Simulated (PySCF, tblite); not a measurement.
# C₄H₁₃GeNSi: geometry, infrared bands and NMR shifts

Aim: predict the infrared bands and NMR shifts of C₄H₁₃GeNSi (`C/C=N\[Si@H](C)[GeH2][CH3]`).

Programs: tblite 0.8.0 and PySCF 2.14.0, with density-fitted response routines of our own. Each step states its level of theory. These are calculated values for one molecule in the gas phase, unless marked as measured. Atoms count from 0, in the outputs and in this text.

## Step 1: The molecule as given

20 atoms, charge 0, multiplicity 1; geometry from: force field or distance geometry start.

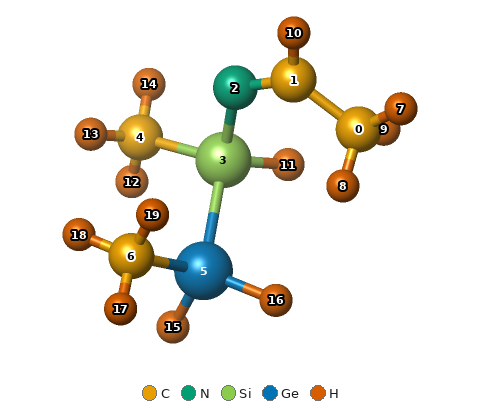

As it starts; carbon amber, nitrogen teal, silicon green, germanium blue, hydrogen orange, atoms numbered.

## Step 2: Relaxing the molecule with GFN2-xTB

The job: settings as JSON, then the geometry in Å.

```
{"job": {"kind": "relax", "xc": "GFN2-xTB", "basis": "xTB"}, "charge": 0, "multiplicity": 1}
C     -2.309100     1.460200     0.057000
C     -1.658900     1.001800     1.313500
N     -0.853700    -0.024500     1.385900
Si    -0.376600    -1.043400    -0.003500
C      0.523700    -2.550200     0.665100
Ge     1.051600     0.112500    -1.392200
C      2.405700     0.997700    -0.306500
H     -2.969600     2.333400     0.285100
H     -1.548700     1.781500    -0.676900
H     -2.942800     0.648300    -0.367000
H     -1.870200     1.536600     2.237600
H     -1.565900    -1.498200    -0.739600
H      0.827500    -3.191400    -0.181200
H      1.428300    -2.222900     1.216600
H     -0.149800    -3.110400     1.333700
H      1.739600    -0.879700    -2.348600
H      0.279800     1.175500    -2.206900
H      3.104900     1.542500    -0.960200
H      2.963200     0.236600     0.285600
H      1.915700     1.704800     0.399300
```

The run is started by

```bash
OMP_NUM_THREADS=1 python probes_run.py task.json out
```

The driver reads the jobs from task.json and runs them one after another.

Log:

```text
step      E/eV     max force
  0    -591.62986    3.259
  1    -591.77792    2.419
  2    -591.85545    0.421
  3    -591.88652    0.413
  4    -591.91226    0.347
  5    -591.92484    0.245
  6    -591.93824    0.265
  7    -591.94958    0.300
  8    -591.95909    0.218
  9    -591.96518    0.145
 10    -591.96921    0.110
 11    -591.97174    0.110
 12    -591.97361    0.114
 13    -591.97552    0.129
 14    -591.97763    0.140
 15    -591.97946    0.106
 16    -591.98081    0.090
 17    -591.98199    0.094
 18    -591.98343    0.129
 19    -591.98538    0.139
 20    -591.98773    0.154
 21    -591.98998    0.112
 22    -591.99173    0.096
 23    -591.99309    0.113
 24    -591.99431    0.120
 25    -591.99546    0.124
 26    -591.99650    0.076
 27    -591.99741    0.086
 28    -591.99829    0.080
 29    -591.99925    0.105
 30    -592.00033    0.096
 31    -592.00140    0.076
 32    -592.00223    0.066
 33    -592.00284    0.071
 34    -592.00344    0.082
 35    -592.00412    0.079
 36    -592.00484    0.070
 37    -592.00536    0.050
 38    -592.00564    0.040
 39    -592.00582    0.033
 40    -592.00601    0.033
 41    -592.00620    0.035
 42    -592.00637    0.039
 43    -592.00650    0.033
 44    -592.00668    0.041
 45    -592.00698    0.070
 46    -592.00746    0.090
 47    -592.00801    0.081
 48    -592.00842    0.043
 49    -592.00866    0.040
 50    -592.00887    0.035
 51    -592.00910    0.052
 52    -592.00939    0.053
 53    -592.00971    0.056
 54    -592.01009    0.065
 55    -592.01051    0.062
 56    -592.01090    0.052
 57    -592.01120    0.041
 58    -592.01145    0.053
 59    -592.01175    0.060
 60    -592.01218    0.060
 61    -592.01282    0.076
 62    -592.01361    0.069
 63    -592.01446    0.074
 64    -592.01532    0.067
 65    -592.01614    0.078
 66    -592.01684    0.063
 67    -592.01744    0.057
 68    -592.01806    0.057
 69    -592.01871    0.058
 70    -592.01917    0.055
 71    -592.01971    0.061
 72    -592.02019    0.054
 73    -592.02086    0.057
 74    -592.02139    0.064
 75    -592.02195    0.059
 76    -592.02231    0.046
 77    -592.02258    0.027
 78    -592.02283    0.036
 79    -592.02307    0.030
 80    -592.02326    0.032
 81    -592.02340    0.028
 82    -592.02355    0.039
 83    -592.02374    0.037
 84    -592.02431    0.065
 85    -592.02467    0.080
 86    -592.02539    0.083
 87    -592.02603    0.058
 88    -592.02655    0.043
 89    -592.02685    0.044
 90    -592.02711    0.044
 91    -592.02743    0.050
 92    -592.02785    0.051
 93    -592.02843    0.057
 94    -592.02900    0.059
 95    -592.02948    0.062
 96    -592.02997    0.063
 97    -592.03045    0.062
 98    -592.03078    0.051
 99    -592.03108    0.046
100    -592.03135    0.040
101    -592.03190    0.083
102    -592.03229    0.099
103    -592.03293    0.086
104    -592.03340    0.050
105    -592.03371    0.046
106    -592.03407    0.059
107    -592.03474    0.096
108    -592.03584    0.100
109    -592.03685    0.104
110    -592.03740    0.103
111    -592.03862    0.063
112    -592.03957    0.072
113    -592.04092    0.086
114    -592.04185    0.070
115    -592.04249    0.072
116    -592.04301    0.063
117    -592.04372    0.063
118    -592.04436    0.057
119    -592.04482    0.043
120    -592.04510    0.043
121    -592.04541    0.052
122    -592.04588    0.068
123    -592.04639    0.077
124    -592.04691    0.062
125    -592.04731    0.041
126    -592.04784    0.064
127    -592.04840    0.068
128    -592.04917    0.052
129    -592.04952    0.074
130    -592.04971    0.070
131    -592.05007    0.031
132    -592.05027    0.028
133    -592.05077    0.034
134    -592.05100    0.030
135    -592.05126    0.034
136    -592.05160    0.052
137    -592.05213    0.065
138    -592.05285    0.066
139    -592.05321    0.109
140    -592.05475    0.099
141    -592.05615    0.091
142    -592.05613    0.243
143    -592.05839    0.071
144    -592.05921    0.053
145    -592.06027    0.101
146    -592.06086    0.049
147    -592.06152    0.040
148    -592.06201    0.038
149    -592.06275    0.043
150    -592.06325    0.060
151    -592.06374    0.065
152    -592.06420    0.049
153    -592.06462    0.051
154    -592.06525    0.054
155    -592.06595    0.077
156    -592.06675    0.063
157    -592.06737    0.049
158    -592.06780    0.051
159    -592.06801    0.087
160    -592.06844    0.049
161    -592.06872    0.043
162    -592.06902    0.026
163    -592.06913    0.023
164    -592.06929    0.022
165    -592.06937    0.015
166    -592.06942    0.018
167    -592.06947    0.018
168    -592.06951    0.012
169    -592.06953    0.009
```

Along the way: (not every step is listed)

| step | energy from step 0 (eV) | largest force (eV/Å) |
| --- | --- | --- |
| 0 | 0.0000 | 3.2588 |
| 1 | -0.1481 | 2.4191 |
| 2 | -0.2256 | 0.4205 |
| 3 | -0.2567 | 0.4127 |
| 4 | -0.2824 | 0.3472 |
| 5 | -0.2950 | 0.2451 |
| 6 | -0.3084 | 0.2647 |
| 7 | -0.3197 | 0.3000 |
| 8 | -0.3292 | 0.2182 |
| 23 | -0.3632 | 0.1127 |
| 38 | -0.3758 | 0.0402 |
| 53 | -0.3799 | 0.0556 |
| 68 | -0.3882 | 0.0571 |
| 83 | -0.3939 | 0.0373 |
| 98 | -0.4009 | 0.0510 |
| 113 | -0.4111 | 0.0859 |
| 128 | -0.4193 | 0.0521 |
| 143 | -0.4285 | 0.0706 |
| 158 | -0.4379 | 0.0510 |
| 164 | -0.4394 | 0.0216 |
| 165 | -0.4395 | 0.0154 |
| 166 | -0.4396 | 0.0181 |
| 167 | -0.4396 | 0.0184 |
| 168 | -0.4397 | 0.0122 |
| 169 | -0.4397 | 0.0095 |

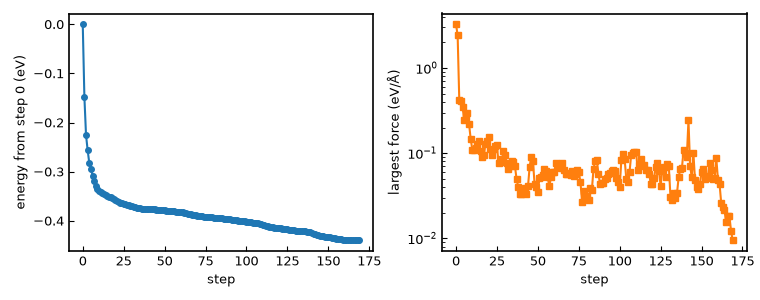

Energy and largest force along the relaxation.

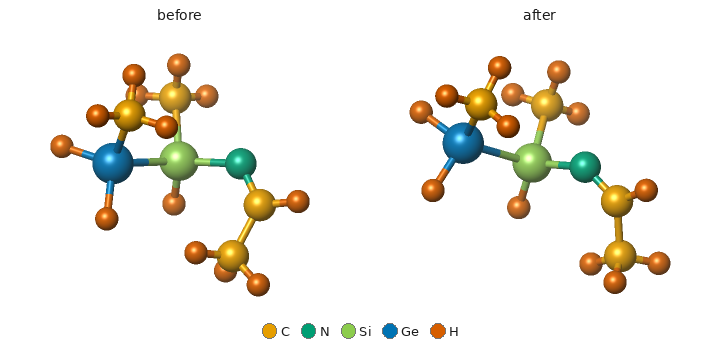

The geometry before (left) and after (right).

Close pairs (by a distance rule), those that changed most:

| bond | before (Å) | after (Å) | change (Å) |
| --- | --- | --- | --- |
| N2–Si3 | 1.788 | 1.714 | -0.074 |
| C1–N2 | 1.306 | 1.251 | -0.056 |
| Si3–Ge5 | 2.303 | 2.346 | +0.043 |
| C0–H7 | 1.118 | 1.089 | -0.030 |
| Ge5–H16 | 1.546 | 1.517 | -0.029 |
| C0–H9 | 1.114 | 1.086 | -0.028 |
| C6–H18 | 1.114 | 1.087 | -0.027 |
| C6–H19 | 1.113 | 1.087 | -0.026 |

The final coordinates are the input of the step that follows.

## Step 3: Harmonic vibrations with GFN2-xTB

The job: settings as JSON, then the geometry in Å.

```
{"job": {"kind": "ir", "xc": "GFN2-xTB", "basis": "xTB"}, "charge": 0, "multiplicity": 1}
C     -2.873615     1.249682     0.505806
C     -1.550316     1.102468     1.176739
N     -0.628963     0.306579     0.889945
Si    -0.325506    -0.887915    -0.300765
C      0.151572    -2.430886     0.695463
Ge     1.532629    -0.065233    -1.473703
C      2.769059     1.091923    -0.460869
H     -3.669375     1.108973     1.235593
H     -2.968710     2.258866     0.107593
H     -2.981487     0.528363    -0.298310
H     -1.386561     1.781764     2.017969
H     -1.402841    -1.268494    -1.239151
H      0.549004    -3.196350     0.035852
H      0.915145    -2.191441     1.429045
H     -0.696444    -2.852978     1.224757
H      2.373362    -1.184866    -2.052990
H      1.167781     0.706942    -2.727144
H      3.611414     1.409118    -1.070248
H      3.157013     0.564766     0.406897
H      2.251690     1.979395    -0.105515
```

Log:

```text
mode    cm-1     km/mol
  1     -14.5      1.04
  2      34.3      1.72
  3      76.5      1.00
  4      97.9      0.37
  5     105.2      2.29
  6     109.3      0.33
  7     128.7      0.18
  8     139.3      4.56
  9     147.1      0.99
 10     207.7      4.72
 11     314.9     25.31
 12     335.5      8.87
 13     385.3     32.26
 14     520.6     14.41
 15     574.1      7.42
 16     582.9     68.31
 17     624.8    246.38
 18     643.2     58.15
 19     645.3    204.28
 20     717.2     43.89
 21     763.2     29.26
 22     788.8     16.95
 23     802.5    421.81
 24     829.5     58.89
 25     831.5     10.89
 26     836.4    137.61
 27     880.9    243.27
 28     979.4      8.25
 29    1009.7      3.72
 30    1106.0     30.32
 31    1327.2      2.07
 32    1333.4      2.61
 33    1363.2      7.20
 34    1374.6     38.21
 35    1456.6      5.74
 36    1459.1     18.44
 37    1465.6      0.27
 38    1469.1      0.30
 39    1483.9      0.16
 40    1489.6      0.41
 41    1757.7    234.95
 42    1853.5    452.45
 43    1923.3    640.86
 44    2093.6    388.95
 45    2903.1     67.61
 46    3009.3      9.22
 47    3011.6     29.42
 48    3012.7     37.13
 49    3016.1     16.84
 50    3021.2     12.30
 51    3038.9     31.38
 52    3040.9     22.47
 53    3045.6     25.52
 54    3065.8     27.47
```

Which atoms move in the most intense modes:

| cm⁻¹ | km/mol | atoms |
| --- | --- | --- |
| 625 | 246.4 | H16 39 %, H15 28 %, H17 12 % |
| 645 | 204.3 | H11 73 % |
| 802 | 421.8 | H17 26 %, H14 13 %, C6 11 % |
| 881 | 243.3 | H15 48 %, H16 46 % |
| 1758 | 234.9 | C1 52 %, N2 45 % |
| 1854 | 452.4 | H16 58 %, H15 41 % |
| 1923 | 640.9 | H15 58 %, H16 41 % |
| 2094 | 388.9 | H11 97 % |

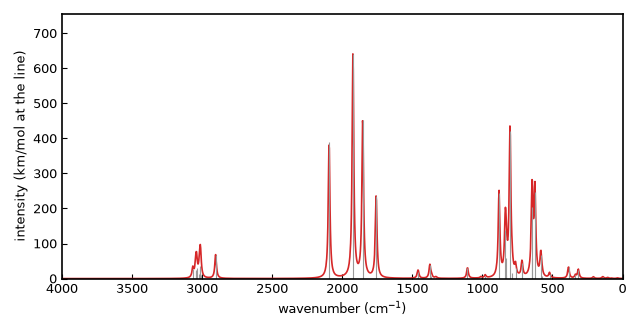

The infrared spectrum from these modes, unscaled. Lines are broadened to a width of 14 cm⁻¹ (Lorentzian).

## Step 4: Shielding tensors: PBE0/pcSseg-1

Settings changed since step 3:

```diff
@@ -1,2 +1,2 @@
-{"job": {"kind": "ir", "xc": "GFN2-xTB", "basis": "xTB"}, "charge": 0, "multiplicity": 1}
+{"job": {"kind": "nmr", "xc": "PBE0", "basis": "pcSseg-1"}, "charge": 0, "multiplicity": 1}
 C     -2.873615     1.249682     0.505806
```

With the program's defaults for keys left out, this is: GIAO PBE0/pcSseg-1 NMR shielding, non-relativistic, gas phase.

Log:

```text
coarse grid: 71808 points
cycle   1  E = -2580.4889052767  dE = -2.090e-01  |g| = 1.003e+00  |ddm| = 3.992e+00
cycle   2  E = -2580.3772983381  dE =  1.116e-01  |g| = 1.180e+00  |ddm| = 1.513e+00
cycle   3  E = -2580.5927136121  dE = -2.154e-01  |g| = 2.600e-01  |ddm| = 1.131e+00
cycle   4  E = -2580.6064494998  dE = -1.374e-02  |g| = 7.854e-02  |ddm| = 2.531e-01
cycle   5  E = -2580.6075988683  dE = -1.149e-03  |g| = 1.185e-02  |ddm| = 7.241e-02
cycle   6  E = -2580.6076380320  dE = -3.916e-05  |g| = 3.366e-03  |ddm| = 1.493e-02
cycle   7  E = -2580.6076406417  dE = -2.610e-06  |g| = 8.120e-04  |ddm| = 3.058e-03
final grid: 150624 points
cycle   8  E = -2580.6076261439  dE = -7.940e-08  |g| = 9.674e-04  |ddm| = 2.953e-03
cycle   9  E = -2580.6076259950  dE =  1.489e-07  |g| = 1.310e-03  |ddm| = 2.102e-03
cycle  10  E = -2580.6076263595  dE = -3.646e-07  |g| = 1.870e-04  |ddm| = 1.175e-03
cycle  11  E = -2580.6076263673  dE = -7.795e-09  |g| = 4.152e-05  |ddm| = 1.897e-04
cycle  12  E = -2580.6076263677  dE = -3.702e-10  |g| = 4.497e-06  |ddm| = 3.799e-05
converged SCF energy = -2580.6076263677

GIAO shielding tensors (ppm)
atom      isotropic    diamagn.    paramagn.     s11        s22        s33       span
  0 C      157.266     253.754     -96.488    134.630    150.171    186.997     52.367
  1 C        8.889     250.961    -242.072    -90.418     -8.981    126.066    216.483
  2 N     -110.654     334.861    -445.515   -434.445   -147.379    249.861    684.306
  3 Si     392.409     882.685    -490.277    351.972    392.413    432.841     80.869
  4 C      187.345     253.935     -66.590    176.721    190.355    194.959     18.238
  5 Ge    1597.522    2759.285   -1161.763   1530.159   1559.419   1702.989    172.830
  6 C      196.057     251.633     -55.576    193.391    195.776    199.004      5.614
  7 H       29.661      27.788       1.873     27.126     27.362     34.495      7.368
  8 H       29.697      29.285       0.412     27.051     27.947     34.094      7.042
  9 H       29.660      31.879      -2.219     25.611     31.012     32.358      6.747
 10 H       23.048      31.059      -8.011     19.994     23.878     25.272      5.278
 11 H       25.928      30.570      -4.642     23.021     24.177     30.586      7.565
 12 H       31.620      30.230       1.390     26.879     29.560     38.421     11.541
 13 H       30.964      32.107      -1.143     26.469     29.498     36.924     10.455
 14 H       31.161      30.244       0.917     26.410     28.269     38.803     12.393
 15 H       28.179      31.075      -2.896     21.832     23.079     39.625     17.793
 16 H       28.154      31.317      -3.163     21.618     22.982     39.862     18.243
 17 H       31.418      28.537       2.880     25.741     27.914     40.598     14.857
 18 H       31.362      31.639      -0.277     25.775     29.104     39.207     13.433
 19 H       31.504      32.555      -1.050     25.643     29.309     39.560     13.918
```

Run time: 49 s. Hardware: 1 thread of Arm Neoverse V1, shared host; peak memory 0.9 GiB.

Shifts follow as δ = σ(reference) − σ, with reference shieldings (ppm) from runs at the same level and on the same kind of geometry: 1H TMS 31.72, 13C TMS 186.9, 29Si TMS 349.2, 15N NH3 267.7, 73Ge GeMe4 1331. The references are single molecules in the gas phase, so shifts against H2O, NH3, PH3, H3PO4 or CFCl3 are not on the usual liquid scales and can be off by tens of ppm. Atoms listed in one row are averaged.

| atoms | environment | σ (ppm) | δ (ppm) |
| --- | --- | --- | --- |
| C1 | C=N carbon | 8.9 | 178.0 |
| C0 | methyl carbon | 157.3 | 29.7 |
| C4 | methyl carbon bonded to Si | 187.3 | -0.4 |
| C6 | methyl carbon bonded to Ge | 196.1 | -9.1 |
| H10 | hydrogen on a C=N carbon | 23.05 | 8.67 |
| H11 | hydrogen on a silicon bonded to C, Ge, N | 25.93 | 5.79 |
| H16 | hydrogen on a germanium bonded to C, Si | 28.15 | 3.56 |
| H15 | hydrogen on a germanium bonded to C, Si | 28.18 | 3.54 |
| H7, H8, H9 | hydrogen on a methyl carbon | 29.67 | 2.04 |
| H12, H13, H14 | hydrogen on a methyl carbon bonded to Si | 31.25 | 0.47 |
| H17, H18, H19 | hydrogen on a methyl carbon bonded to Ge | 31.43 | 0.29 |
| N2 | imine nitrogen | -110.7 | 378.4 |
| Si3 | silicon bonded to C, Ge, N, H | 392.4 | -43.3 |
| Ge5 | germanium bonded to C, Si, 2 H | 1598 | -267 |

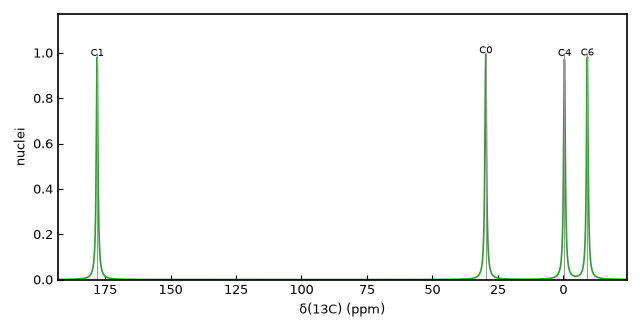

13C lines at the computed shifts, without couplings. Lines are broadened to a width of 0.75 ppm (Lorentzian).

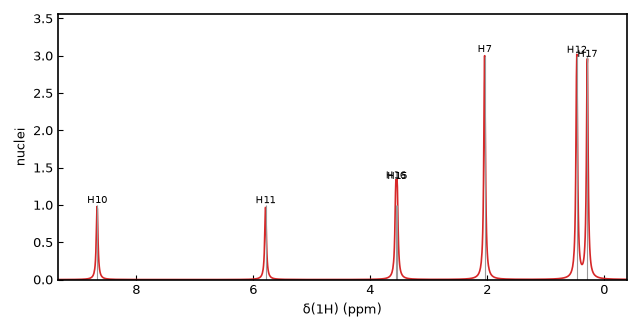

1H lines at the computed shifts, without couplings. Lines are broadened to a width of 0.03 ppm (Lorentzian).

The run also stored atomic charges by several schemes (e):

| atoms | Mulliken | IAO | Hirshfeld | ESP fit |
| --- | --- | --- | --- | --- |
| C0 | -0.28 | -0.46 | -0.12 | -0.50 |
| C1 | 0.08 | 0.08 | 0.07 | 0.62 |
| N2 | -0.57 | -0.54 | -0.24 | -0.77 |
| Si3 | 0.78 | 0.77 | 0.31 | 0.70 |
| C4 | -0.61 | -0.71 | -0.22 | -0.57 |
| Ge5 | -0.06 | 0.33 | 0.23 | 0.22 |
| C6 | -0.53 | -0.66 | -0.20 | -0.32 |

ESP fit charges:

C0 -0.50; C1 0.62; N2 -0.77; Si3 0.70; C4 -0.57; Ge5 0.22; C6 -0.32; H7 0.13; H8 0.12; H9 0.15; H10 -0.04; H11 -0.20; H12 0.11; H13 0.15; H14 0.16; H15 -0.11; H16 -0.12; H17 0.10; H18 0.08; H19 0.08

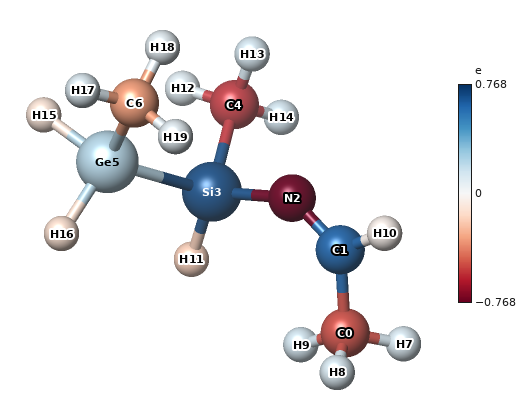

ESP fit charges, as colours on the atoms.

Mayer bond orders: C0–C1 1.04, C1–N2 1.93, N2–Si3 0.99, Si3–C4 0.96, Si3–Ge5 0.87, Ge5–C6 1.00.

## Step 5: What came out

| quantity | value |
| --- | --- |
| strongest single infrared mode (GFN2-xTB) | 1923 cm⁻¹, 641 km/mol |
| zero-point energy (GFN2-xTB) | 96.1 kcal/mol |
| 13C shifts against TMS (PBE0/pcSseg-1) | 178.0, 29.7, -0.4, -9.1 ppm |
| 1H shifts against TMS (PBE0/pcSseg-1, means over atoms taken as alike) | 8.67, 5.79, 3.56, 3.54, 2.04, 0.47, 0.29 ppm |
| 15N shifts against NH3 (PBE0/pcSseg-1) | 378.4 ppm |
| 29Si shifts against TMS (PBE0/pcSseg-1) | -43.3 ppm |
| 73Ge shifts against GeMe4 (PBE0/pcSseg-1) | -267 ppm |

In words: Over 169 steps the energy fell by 0.440 eV; of the close pairs, N2–Si3 changed most, 1.788 to 1.714 Å. The lowest mode is slightly imaginary (14i cm⁻¹), a soft motion within the noise of the Hessian, so the minimum is not strictly shown. The strongest single mode, at 1923 cm⁻¹, moves mainly H15 and H16. Unscaled tight-binding wavenumbers are off by several per cent, some by more. Its intensities can rank the bands wrongly. At PBE0/pcSseg-1: The widest tensor belongs to N2: span 684 ppm, with a paramagnetic part of -446 ppm. Spin-orbit coupling is left out, which matters for shieldings and couplings at and beside the heavy atoms.
